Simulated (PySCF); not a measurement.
**Run report: GeHBr, single-point calculation**

- system: GeHBr
- method: QCISD(T)/STO-6G, RHF (PySCF 2.14.0)

A bond length was changed on purpose from its optimised value.

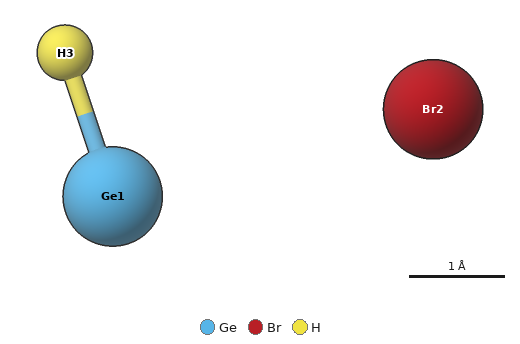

Fig. 1: The structure as given in the input (ball-and-stick view, seen on its broad side; atoms are numbered from 1 in the order of the input). Sticks mark near contacts. Bond lengths as drawn: Ge–H 1.60 Å.

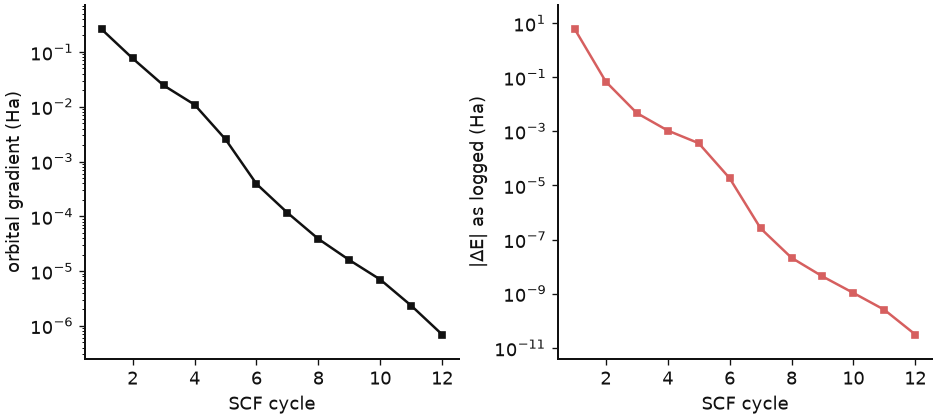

Fig. 2: Convergence of the self-consistent field: orbital gradient and size of the energy change against the SCF cycle. The residual falls at every step.

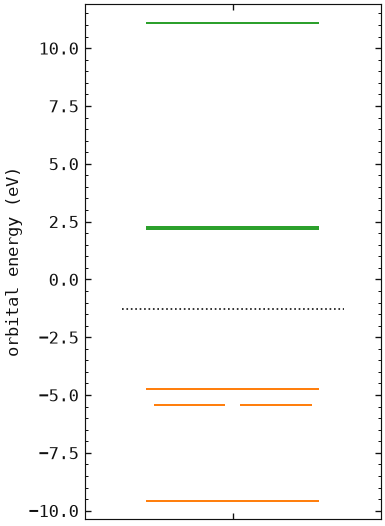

Fig. 3: Orbital energies near the frontier (SCF reference); the dotted line parts filled from empty levels, and levels within 0.02 eV of each other stand side by side. Highest filled −4.74 eV, lowest empty 2.19 eV, 6.93 eV apart.

These pictures come from the run below.

Input (run.py):
```python
from pyscf import gto, scf, cc

system = gto.M(
    atom='''
Ge   0.202306  -1.998404  -0.121941
Br   0.673600   1.417200   0.525900
H   -1.201094  -1.760704  -0.849141
''',
    max_memory=1860,
    verbose=4,
    basis='sto-6g',
    spin=0,
)

hf = scf.RHF(system)
hf.conv_tol = 1e-10
hf.kernel()
if not hf.converged:
    hf = hf.newton().run(hf.mo_coeff, hf.mo_occ)

mycc = cc.QCISD(hf, frozen=18)
mycc.kernel()
e_t = mycc.qcisd_t()
energy = mycc.e_tot + e_t
print('E(%s) = %.9f' % ('QCISD(T)', energy))
```

Command:
```bash
OMP_NUM_THREADS=1 python run.py
```

Log:
```
PySCF version 2.14.0

[INPUT] num. atoms = 3
[INPUT] num. electrons = 68
[INPUT] charge = 0
[INPUT] spin (= nelec alpha-beta = 2S) = 0
[INPUT] symmetry False subgroup None
[INPUT] Mole.unit = angstrom
[INPUT] Symbol           X                Y                Z      unit          X                Y                Z       unit  Magmom
[INPUT]  1 Ge     0.202306000000  -1.998404000000  -0.121941000000 AA    0.382302933356  -3.776436246235  -0.230435093356 Bohr   0.0
[INPUT]  2 Br     0.673600000000   1.417200000000   0.525900000000 AA    1.272919517507   2.678119863734   0.993806968909 Bohr   0.0
[INPUT]  3 H     -1.201094000000  -1.760704000000  -0.849141000000 AA   -2.269738709858  -3.327248346426  -1.604643931139 Bohr   0.0

nuclear repulsion = 184.234042421936
number of shells = 17
number of NR pGTOs = 222
number of NR cGTOs = 37
basis = sto-6g
ecp = {}

******** <class 'pyscf.scf.hf.RHF'> ********
method = RHF
initial guess = minao
damping factor = 0
level_shift factor = 0
DIIS = <class 'pyscf.scf.diis.CDIIS'>
diis_start_cycle = 1
diis_space = 8
diis_damp = 0
SCF conv_tol = 1e-10
SCF conv_tol_grad = None
SCF max_cycles = 50
direct_scf = True
direct_scf_tol = 1e-13
Set gradient conv threshold to 1e-05
Initial guess from minao.
init E= -4618.44412609918
  HOMO = -0.530713013208299  LUMO = -0.325568001633351  gap/eV = 5.58228
cycle= 1 E= -4624.23875199768  delta_E= -5.79  |g|= 0.258  |ddm|= 1.77
  HOMO = -0.05768980553901  LUMO = -0.000852618263199545  gap/eV = 1.54662
cycle= 2 E= -4624.30648465858  delta_E= -0.0677  |g|= 0.0761  |ddm|= 1.36
  HOMO = -0.178453814710627  LUMO = 0.0903351766079774  gap/eV = 7.31412
cycle= 3 E= -4624.3111901114  delta_E= -0.00471  |g|= 0.0245  |ddm|= 0.278
  HOMO = -0.171348747654264  LUMO = 0.0754118141439669  gap/eV = 6.71470
cycle= 4 E= -4624.31224944033  delta_E= -0.00106  |g|= 0.0109  |ddm|= 0.121
  HOMO = -0.173604394826808  LUMO = 0.079824732410161  gap/eV = 6.89616
cycle= 5 E= -4624.31261153778  delta_E= -0.000362  |g|= 0.00254  |ddm|= 0.0953
  HOMO = -0.17410416227311  LUMO = 0.0804635883574249  gap/eV = 6.92714
cycle= 6 E= -4624.31262989425  delta_E= -1.84e-05  |g|= 0.00039  |ddm|= 0.0235
  HOMO = -0.174005322345674  LUMO = 0.080383384198325  gap/eV = 6.92227
cycle= 7 E= -4624.31263015374  delta_E= -2.59e-07  |g|= 0.000116  |ddm|= 0.00297
  HOMO = -0.174019084708438  LUMO = 0.0803750421597454  gap/eV = 6.92242
cycle= 8 E= -4624.31263017486  delta_E= -2.11e-08  |g|= 3.86e-05  |ddm|= 0.000683
  HOMO = -0.174026776409324  LUMO = 0.0803852564491423  gap/eV = 6.92290
cycle= 9 E= -4624.31263017919  delta_E= -4.34e-09  |g|= 1.59e-05  |ddm|= 0.000351
  HOMO = -0.174022371956591  LUMO = 0.0803819263647548  gap/eV = 6.92269
cycle= 10 E= -4624.31263018026  delta_E= -1.06e-09  |g|= 7e-06  |ddm|= 0.000182
  HOMO = -0.174022436826455  LUMO = 0.0803816911533169  gap/eV = 6.92269
cycle= 11 E= -4624.31263018051  delta_E= -2.53e-10  |g|= 2.34e-06  |ddm|= 0.000104
  HOMO = -0.174022378049298  LUMO = 0.0803818536777771  gap/eV = 6.92269
cycle= 12 E= -4624.31263018054  delta_E= -3.09e-11  |g|= 6.94e-07  |ddm|= 3.63e-05
  HOMO = -0.174022191214446  LUMO = 0.080381765509091  gap/eV = 6.92268
Extra cycle  E= -4624.31263018055  delta_E= -7.28e-12  |g|= 3.45e-07  |ddm|= 3.51e-06
converged SCF energy = -4624.31263018055

******** <class 'pyscf.cc.qcisd.QCISD'> ********
QCISD nocc = 16, nmo = 19
frozen orbitals 18
max_cycle = 50
direct = 0
conv_tol = 1e-07
conv_tol_normt = 1e-05
diis_space = 6
diis_start_cycle = 0
diis_start_energy_diff = 1e+09
Init t2, MP2 energy = -4624.36488511814  E_corr(MP2) -0.0522549375899117
Init E_corr(QCISD) = -0.052254937590038
cycle = 1  E_corr(QCISD) = -0.066016574459542  dE = -0.0137616369  norm(t1,t2) = 0.138568
cycle = 2  E_corr(QCISD) = -0.0785323863107914  dE = -0.0125158119  norm(t1,t2) = 0.0883414
cycle = 3  E_corr(QCISD) = -0.0824057820921298  dE = -0.00387339578  norm(t1,t2) = 0.056575
cycle = 4  E_corr(QCISD) = -0.0913350326938496  dE = -0.0089292506  norm(t1,t2) = 0.0369463
cycle = 5  E_corr(QCISD) = -0.0912671106433771  dE = 6.79220505e-05  norm(t1,t2) = 0.0107222
cycle = 6  E_corr(QCISD) = -0.0906056215664894  dE = 0.000661489077  norm(t1,t2) = 0.00551159
cycle = 7  E_corr(QCISD) = -0.0911343521769045  dE = -0.00052873061  norm(t1,t2) = 0.00549908
cycle = 8  E_corr(QCISD) = -0.0908174266524376  dE = 0.000316925524  norm(t1,t2) = 0.00634546
cycle = 9  E_corr(QCISD) = -0.0907125735872193  dE = 0.000104853065  norm(t1,t2) = 0.00588173
cycle = 10  E_corr(QCISD) = -0.0906751587152828  dE = 3.74148719e-05  norm(t1,t2) = 0.00588288
cycle = 11  E_corr(QCISD) = -0.0905421001627146  dE = 0.000133058553  norm(t1,t2) = 0.00539935
cycle = 12  E_corr(QCISD) = -0.0904084551956486  dE = 0.000133644967  norm(t1,t2) = 0.00398896
cycle = 13  E_corr(QCISD) = -0.0900320830569109  dE = 0.000376372139  norm(t1,t2) = 0.00379168
cycle = 14  E_corr(QCISD) = -0.0898878848681198  dE = 0.000144198189  norm(t1,t2) = 0.00161158
cycle = 15  E_corr(QCISD) = -0.0899513754356094  dE = -6.34905675e-05  norm(t1,t2) = 0.00115204
cycle = 16  E_corr(QCISD) = -0.0899252572617267  dE = 2.61181739e-05  norm(t1,t2) = 0.00109494
cycle = 17  E_corr(QCISD) = -0.0899756015598763  dE = -5.03442981e-05  norm(t1,t2) = 0.000703678
cycle = 18  E_corr(QCISD) = -0.089965049965446  dE = 1.05515944e-05  norm(t1,t2) = 0.000535599
cycle = 19  E_corr(QCISD) = -0.0899486344154004  dE = 1.641555e-05  norm(t1,t2) = 0.000352731
cycle = 20  E_corr(QCISD) = -0.0899203211885262  dE = 2.83132269e-05  norm(t1,t2) = 0.000147577
cycle = 21  E_corr(QCISD) = -0.0899168684312729  dE = 3.45275725e-06  norm(t1,t2) = 5.51751e-05
cycle = 22  E_corr(QCISD) = -0.0899141701069784  dE = 2.69832429e-06  norm(t1,t2) = 2.6206e-05
cycle = 23  E_corr(QCISD) = -0.0899147670773865  dE = -5.96970408e-07  norm(t1,t2) = 1.4842e-05
cycle = 24  E_corr(QCISD) = -0.0899143101036151  dE = 4.56973771e-07  norm(t1,t2) = 9.1291e-06
cycle = 25  E_corr(QCISD) = -0.0899146817956007  dE = -3.71691986e-07  norm(t1,t2) = 7.26636e-06
cycle = 26  E_corr(QCISD) = -0.0899146410417001  dE = 4.07539006e-08  norm(t1,t2) = 6.43844e-06
QCISD converged
E(QCISD) = -4624.40254482159  E_corr = -0.08991464104170013
QCISD(T) correction = -5.97581699814178e-05
E(QCISD(T)) = -4624.402604580
```

Key numbers:

- outcome: converged
- total energy: −4624.402605 hartree
- SCF energy: −4624.312630 hartree
- correlation energy: −0.089974 hartree
- (T) correction: −0.000060 hartree
- basis functions: 37
- T1 diagnostic: 0.048
- HOMO of the SCF reference: −4.74 eV
- LUMO of the SCF reference: 2.19 eV
- hardware: 1 thread of Intel Xeon (Sapphire Rapids), 16 GiB of memory available, shared host
- wall time: 1.8 s
- peak memory: 0.1 GiB

Remarks:

Also noted for this run: large T1 diagnostic.
